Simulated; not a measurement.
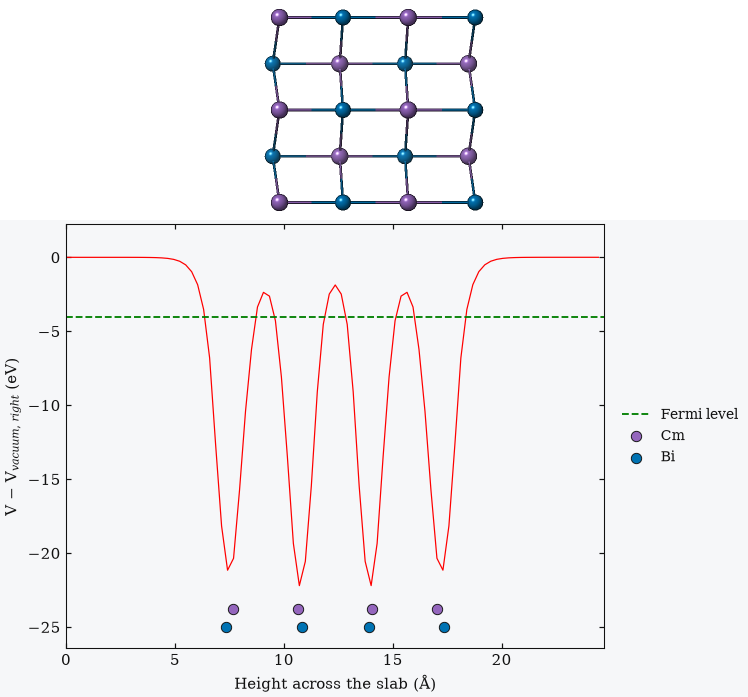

Plane-averaged electrostatic potential energy of an electron across the slab; circles at the bottom mark the heights of the atoms. The structure is drawn too.

The material is a (100) slab cut from CmBi (Fm-3m), ended by CmBi planes, 8 atoms in the cell.

Level of theory: DFT PBE+U, scalar-relativistic, plane waves, PAW, Ueff = 4 eV on Cm f, spin-polarised, 6×6×1 k mesh, 420 eV cutoff, Gaussian smearing of 0.1 eV.

**What is the work function?**

The work function is 4.01 eV on the top face and 4.00 eV on the bottom face. The two vacuum levels nearly agree, so the slab has next to no dipole along its normal.

**How thick are slab and vacuum?**

The outermost atoms are 10.0 Å apart, which leaves 14.7 Å of vacuum in a cell 24.7 Å high.

The run may have settled in a state above the lowest, so this need not be the ground state. Spin-orbit coupling is left out, which matters for Cm and Bi.

Run time: the PBE+U single point behind this (8 atoms in its input) took 2.4 min of wall time on 4 threads of Intel Xeon Platinum 8259CL (Skylake/Cascade Lake), with a peak memory of 4 GiB. The host was shared, so the time is rough. The program was a development build.
